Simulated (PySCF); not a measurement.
## Electronic structure of C6H11NSi2 (SMILES N#C/C=C/C[SiH2]/C=C/[SiH3]) in real space

```xyz
20

N    -2.0505    3.5399    0.0595
C    -1.9487    2.3927    0.2031
C    -1.8116    0.9883    0.3944
C    -2.0184    0.0962   -0.5930
C    -1.8074   -1.3628   -0.4703
Si   -0.0568   -1.8241   -1.0931
C     1.1974   -1.0597    0.0645
C     1.6360    0.2054   -0.0744
Si    2.7814    1.0649    1.1375
H    -1.5152    0.6608    1.3963
H    -2.3019    0.4781   -1.5807
H    -2.5393   -1.9287   -1.0687
H    -1.8830   -1.7003    0.5759
H     0.1123   -1.2703   -2.4708
H     0.0605   -3.3135   -1.1223
H     1.5368   -1.6423    0.9338
H     1.2936    0.7865   -0.9439
H     2.1011    2.2560    1.7320
H     4.0224    1.5360    0.4496
H     3.1428    0.1018    2.2215
```

Geometry: PBE0-D3(BJ)/def2-SVP.

Method: B3LYP/def2-SVPD, SCF density, gas phase (PySCF 2.14.0).

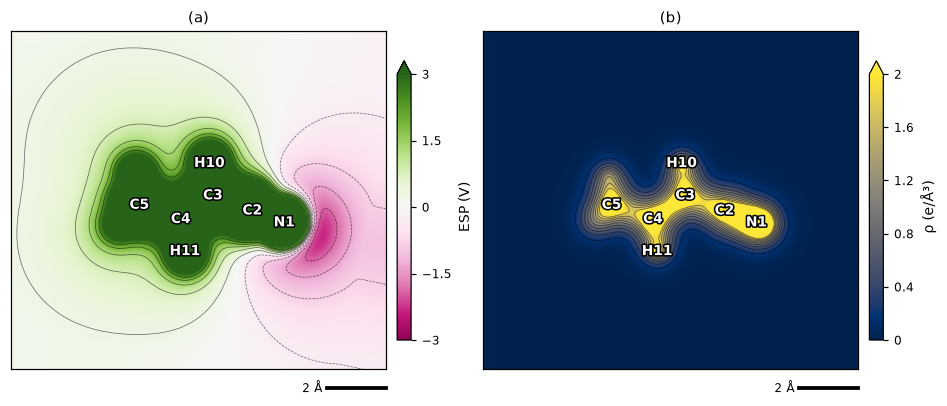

Figure 1. (a) electrostatic potential; (b) total electron density on the plane of atoms C2, C3 and H10.

Question: Read the bonding off the picture.

Answer: Atoms in the plane: N, C and H. C–N (1.16 Å): ρ is about 3.5 e/Å³ halfway. C–C (1.35 Å): ρ is about 2.2 e/Å³ halfway. C–H (1.09 Å): the density is about 2 e/Å³ at the midpoint. C–C (1.42 Å): the density is about 1.9 e/Å³ at the midpoint. C–C (1.48 Å): the density is about 1.8 e/Å³ at the midpoint. In this plane, outside the dense part of the molecule, the potential is most negative (−2.3 V) near N1.

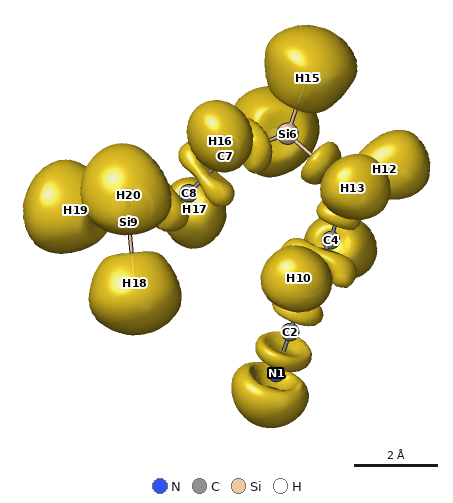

Figure 2. Isosurface of the electron localisation function at 0.8 (yellow), seen at a tilt. Core shells and regions of very low density are left out.

Question: Identify the bonds, lone pairs and shells in this picture.

Answer: At this value the surface marks out four regions between bonded C–C atoms (shared pairs), one region between bonded C–N atoms (shared pairs), three regions between bonded C–Si atoms (shared pairs), eleven regions around hydrogen nuclei and one lobe on N, pointing away from the bonds (lone pairs). Along the contacts the grid gives the following. C–N (1.16 Å): the ELF peaks at about 0.90 between the atoms; a multiple bond. C–C (1.35 Å): the ELF peaks at about 0.95 between the atoms: a covalent bond.

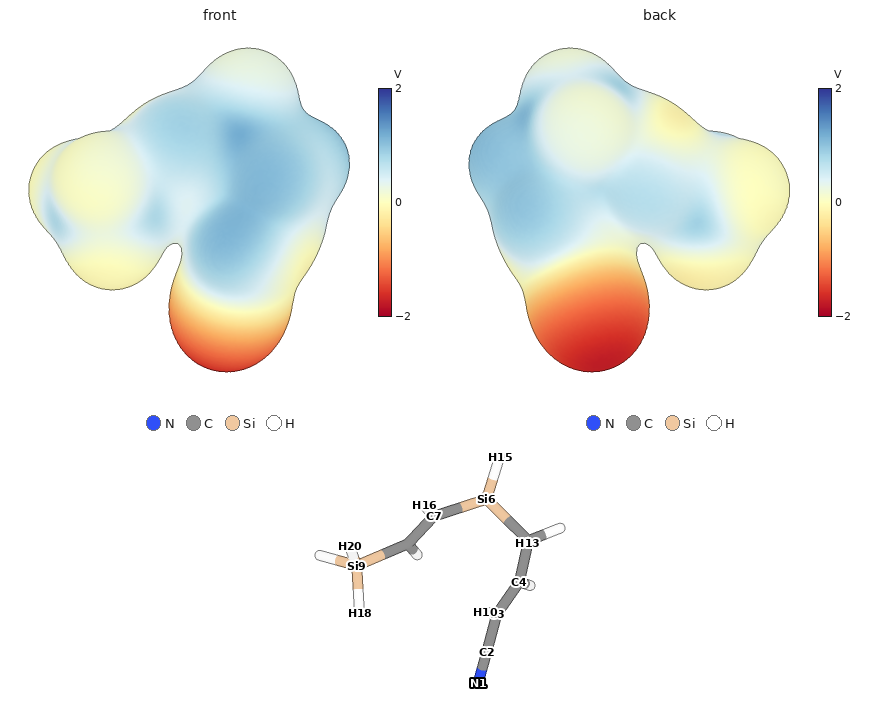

Figure 3. The molecular electrostatic potential painted on the density surface at 0.001 e/bohr³, seen from the front and from behind; the colour scale runs from red (negative) to blue (positive). The bare structure is drawn below in the same view.

Question: Where is the surface potential most negative and most positive?

Answer: The most negative region (about −1.7 V) lies over N1, the most positive (about +1.1 V) over Si6, H10 and H13. N1 is a likely acceptor of a hydrogen bond.

Question: What dipole moment does the calculation give?

Answer: Its dipole moment is 4.82 D.

Time and hardware: the TDDFT B3LYP/def2-SVPD run behind this (20 atoms in its input) needed 8.7 min (wall time) on one thread of Arm Neoverse V1, with a peak memory of 1.1 GiB. The host was shared with other jobs, which can slow a run.
